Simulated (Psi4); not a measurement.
# AlClOF (SMILES [O][Al]([F])[Cl]) at UB2PLYP/aug-cc-pVDZ (density fitting for correlation, ints tolerance 1e-08, sweep point 4)

Aim: the vertical electron affinity of AlClOF at UB2PLYP/aug-cc-pVDZ (density fitting for correlation, ints tolerance 1e-08, sweep point 4), from 2 runs. Input form: a Python script.

The results are computed with Psi4 1.11.

4 further runs of the same task are left out: 4 set aside as unsound or not needed.

## Step 1: The structure to begin with

AlClOF has 4 atoms, charge 0, and is taken as a doublet. SMILES: `[O][Al]([F])[Cl]`. The shape is that of a PBE0-D4/def2-TZVP optimisation.

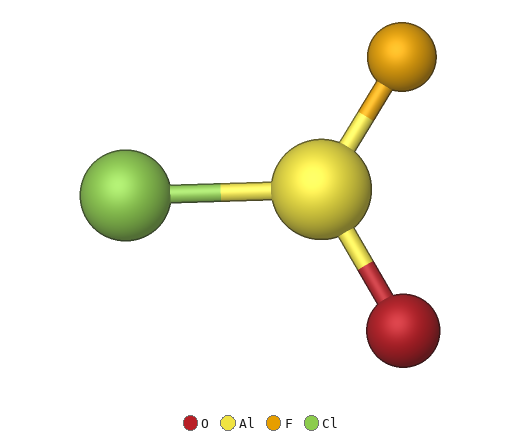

Viewed from a chosen angle; oxygen red, aluminium yellow, fluorine amber, chlorine green.

## Step 2: A single-point energy at UB2PLYP/aug-cc-pVDZ (density fitting for correlation, ints tolerance 1e-08, sweep point 4)

The input, calc.py:

```python
import psi4

psi4.set_memory(1600000000)
psi4.set_num_threads(1)
psi4.core.set_output_file('output.dat', False)

mol = psi4.geometry("""
0 2
O      0.993300     0.591700     1.294800
Al     0.061900    -0.095200     0.016700
F      0.278100    -1.671200    -0.348900
Cl    -1.277700     1.114400    -0.982900
symmetry c1
""")

options = {'reference': 'uks', 'puream': True, 'scf_type': 'direct', 'dft_radial_points': 99, 'dft_spherical_points': 590, 'num_frozen_docc': 12, 'ints_tolerance': 1e-08, 'maxiter': 150}
psi4.set_options(options)

E = psi4.energy('b2plyp/aug-cc-pVDZ', molecule=mol)
print('E =', round(E, 9))
```

Command:

```console
python calc.py
```

output.dat:

```text
[...]
  Running in c1 symmetry.
[...]
  Nuclear repulsion =  186.705653566765818
[...]
  Multiplicity = 2
[...]
  Nalpha       = 24
  Nbeta        = 23
[...]
    Number of basis functions: 100
[...]
   @DF-UKS iter   1:  -876.66726714569120   -4.26931e-01   9.65461e-03 ADIIS/DIIS
[...]
   @UKS iter  16:  -877.27035131639036   -4.40525e-08   8.26686e-07 DIIS
[...]
   @S^2 Observed:                7.545002975E-01
[...]
    Orbital Energies [Eh]
    ---------------------
    Alpha Occupied:
       1A   -102.939066     2A    -57.167410     3A    -25.374496
       4A    -19.819429     5A     -9.937896     6A     -7.575374
       7A     -7.571816     8A     -7.571596     9A     -4.545365
      10A     -3.001819    11A     -2.999555    12A     -2.998241
      13A     -1.349503    14A     -1.149714    15A     -0.958522
      16A     -0.590588    17A     -0.543844    18A     -0.532164
      19A     -0.527230    20A     -0.505644    21A     -0.469430
      22A     -0.455232    23A     -0.419657    24A     -0.416231
    Alpha Virtual:
      25A     -0.025143    26A      0.006710    27A      0.022629
[...]
  @UKS Final Energy:  -877.27035131639036
   => Energetics <=
    Nuclear Repulsion Energy =            186.7056535667658181
    One-Electron Energy =               -1587.2924349005625118
    Two-Electron Energy =                 554.8471522576176085
    DFT Exchange-Correlation Energy =     -31.5307222402111975
    Empirical Dispersion Energy =           0.0000000000000000
    VV10 Nonlocal Energy =                  0.0000000000000000
    Total Energy =                       -877.2703513163903608
[...]
 Multipole Moments:
 ------------------------------------------------------------------------------------
     Multipole            Electronic (a.u.)      Nuclear  (a.u.)        Total (a.u.)
 ------------------------------------------------------------------------------------
 L = 1.  Multiply by 2.5417464519 to convert [e a0] to [Debye]
 Dipole X            :         -0.3876941            0.2281060           -0.1595881
 Dipole Y            :         -0.9852340            1.0524720            0.0672380
 Dipole Z            :         -0.7988956            0.6504613           -0.1484343
 Magnitude           :                                                    0.2280834
[...]
```

The script printed:

```text
E = -877.452394016
```

Wall time 24 s (1 thread of INTEL XEON PLATINUM 8581C at 2.10GHz (Emerald Rapids), shared host); peak memory 0.86 GiB.

## Step 3: The singlet anion, same level

The input, run.py:

```python
import psi4

psi4.set_memory(1600000000)
psi4.set_num_threads(1)
psi4.core.set_output_file('alclfo.out', False)

geom = psi4.geometry("""
-1 1
O      0.993300     0.591700     1.294800
Al     0.061900    -0.095200     0.016700
F      0.278100    -1.671200    -0.348900
Cl    -1.277700     1.114400    -0.982900
symmetry c1
""")

psi4.set_options({
    'puream': True,
    'scf_type': 'direct',
    'dft_radial_points': 99,
    'dft_spherical_points': 590,
    'num_frozen_docc': 12,
    'ints_tolerance': 1e-08,
    'maxiter': 60,
})

energy_value, wavefunction = psi4.energy('b2plyp/aug-cc-pVDZ', return_wfn=True)
print(f'b2plyp/aug-cc-pVDZ energy: {energy_value:.10f} Eh')
```

Command:

```console
python run.py
```

alclfo.out:

```text
[...]
  Running in c1 symmetry.
[...]
  Nuclear repulsion =  186.705653566765818
[...]
  Multiplicity = 1
[...]
  Nalpha       = 24
  Nbeta        = 24
[...]
    Number of basis functions: 100
[...]
   @DF-RKS iter   1:  -876.94066537405422   -7.00329e-01   9.68832e-03 DIIS/ADIIS
[...]
   @RKS iter  15:  -877.35199516635805   -4.28952e-09   2.45985e-07 DIIS
[...]
    Orbital Energies [Eh]
    ---------------------
    Doubly Occupied:
       1A   -102.749680     2A    -56.905982     3A    -25.175583
       4A    -19.442519     5A     -9.749859     6A     -7.386918
       7A     -7.384106     8A     -7.383607     9A     -4.286465
      10A     -2.742649    11A     -2.741045    12A     -2.737139
      13A     -1.152796    14A     -0.774683    15A     -0.741999
      16A     -0.391828    17A     -0.338856    18A     -0.338439
      19A     -0.301439    20A     -0.242374    21A     -0.237521
      22A     -0.135215    23A     -0.085618    24A     -0.083180
[...]
  @RKS Final Energy:  -877.35199516635805
   => Energetics <=
    Nuclear Repulsion Energy =            186.7056535667658181
    One-Electron Energy =               -1598.4481820589585368
    Two-Electron Energy =                 566.0480765139815276
    DFT Exchange-Correlation Energy =     -31.6575431881467679
    Empirical Dispersion Energy =           0.0000000000000000
    VV10 Nonlocal Energy =                  0.0000000000000000
    Total Energy =                       -877.3519951663580514
[...]
 Multipole Moments:
 ------------------------------------------------------------------------------------
     Multipole            Electronic (a.u.)      Nuclear  (a.u.)        Total (a.u.)
 ------------------------------------------------------------------------------------
 L = 1.  Multiply by 2.5417464519 to convert [e a0] to [Debye]
 Dipole X            :         -1.7947997            0.2281060           -1.5666937
 Dipole Y            :         -1.5438996            1.0524720           -0.4914276
 Dipole Z            :         -2.5469408            0.6504613           -1.8964795
 Magnitude           :                                                    2.5085184
[...]
```

On the terminal:

```text
b2plyp/aug-cc-pVDZ energy: -877.5669048750 Eh
```

It took 28 s on 1 thread of INTEL XEON PLATINUM 8581C at 2.10GHz (Emerald Rapids), shared host; peak memory 0.86 GiB.

## Step 4: Results

Level: UB2PLYP/aug-cc-pVDZ (density fitting for correlation, ints tolerance 1e-08, sweep point 4), 12 core orbitals frozen.

| quantity | value |
| --- | --- |
| doublet AlClOF: total energy | -877.45239 Eh |
| doublet AlClOF: HOMO energy (SCF part's orbitals) (highest over α and β) | -11.19 eV |
| doublet AlClOF: LUMO energy (SCF part's orbitals) (lowest over α and β) | -2.71 eV |
| doublet AlClOF: ⟨S²⟩ | 0.754 |
| singlet anion: total energy | -877.56690 Eh |
| singlet anion: HOMO energy (SCF part's orbitals) | -2.26 eV |
| singlet anion: LUMO energy (SCF part's orbitals) | 3.24 eV |
| singlet anion: HOMO–LUMO gap (to an unbound level, set by the basis) | 5.51 eV |
| vertical electron affinity (to the singlet anion) | 3.116 eV |

**Reading.** At fixed nuclei the extra electron is bound by 3.12 eV (72 kcal/mol).
